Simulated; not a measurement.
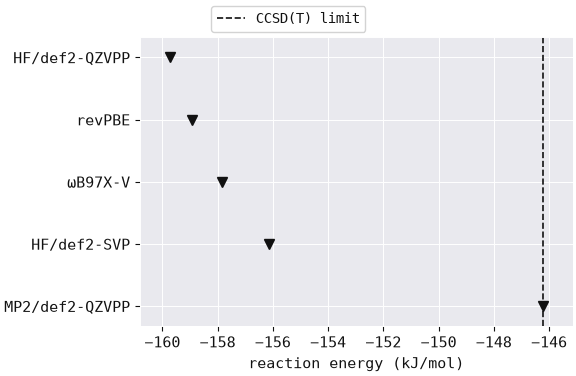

Electronic reaction energy of CH₃FSn ([CH3][Sn][F]) [singlet] + HF (F) → SnF₂ ([F][Sn][F]) [singlet] + CH₄ (C) (SMILES in brackets) at several levels (functionals in def2-TZVPP unless a basis is named), isolated molecules at PBE0-D4 triple-zeta geometries, minima by their frequencies, no zero-point or thermal terms. The line is frozen-core CCSD(T) at the basis limit (MP2 extrapolated from triple and quadruple zeta, plus CCSD(T) less MP2 in a smaller set). No dispersion term is added to revPBE. The distance of HF/def2-SVP and MP2/def2-QZVPP to the limit includes basis error. Core potentials past Kr. The limit lies 5.3 kJ/mol from CCSD(T)/def2-TZVPP, so the line itself is uncertain by a part of that.

> Which level comes closest to the line (CCSD(T) limit), and which misses most?

Closest MP2/def2-QZVPP (−146.2 kJ/mol), against −146.2 kJ/mol; farthest HF/def2-QZVPP (−159.7 kJ/mol).

> Give the values.

```csv
level,kJ/mol,less CCSD(T) limit
HF/def2-QZVPP,−159.7,−13.5
revPBE,−158.9,−12.7
ωB97X-V,−157.8,−11.6
HF/def2-SVP,−156.2,−9.9
MP2/def2-QZVPP,−146.2,0.0
CCSD(T) limit,−146.2,0.0
```

Known limits of this run: outer-core shells are correlated without core-valence functions, which makes the correlated values less sure; spin-orbit coupling is left out, and with Sn it can shift these values.
